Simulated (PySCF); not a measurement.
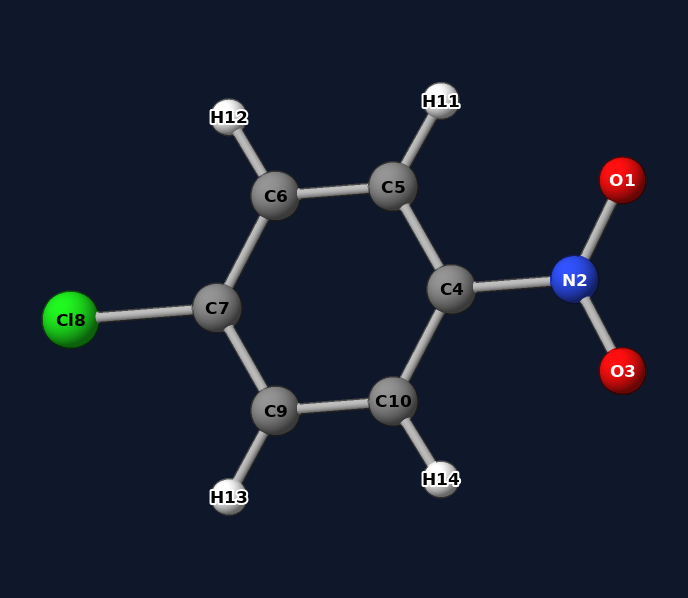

The questions are on IAO charges. The computed structure is the end point of a GFN2-xTB optimisation. No frequency run is at hand to confirm it as a minimum. Level of theory: PBE0/pcSseg-1, gas phase (PySCF 2.14.0).

### Which atom carries the highest charge (most positive or least negative)?

N2 (0.58 e).

### And the lowest?

O1, O3 (−0.39 e).

Give the IAO charges atom by atom.

```json
{"atom": "O1", "value (e)": "−0.39"}
{"atom": "N2", "value (e)": "0.58"}
{"atom": "O3", "value (e)": "−0.39"}
{"atom": "C4", "value (e)": "0.02"}
{"atom": "C5", "value (e)": "−0.13"}
{"atom": "C6", "value (e)": "−0.16"}
{"atom": "C7", "value (e)": "0.01"}
{"atom": "Cl8", "value (e)": "0.00"}
{"atom": "C9", "value (e)": "−0.16"}
{"atom": "C10", "value (e)": "−0.13"}
{"atom": "H11", "value (e)": "0.19"}
{"atom": "H12", "value (e)": "0.18"}
{"atom": "H13", "value (e)": "0.18"}
{"atom": "H14", "value (e)": "0.19"}
```

The PBE0/pcSseg-1 NMR shielding run behind this (14 atoms in its input) took 52 s of wall time on one thread of Intel Xeon Platinum 8375C, with a peak memory of 0.84 GiB. The host was shared, so the time is rough.
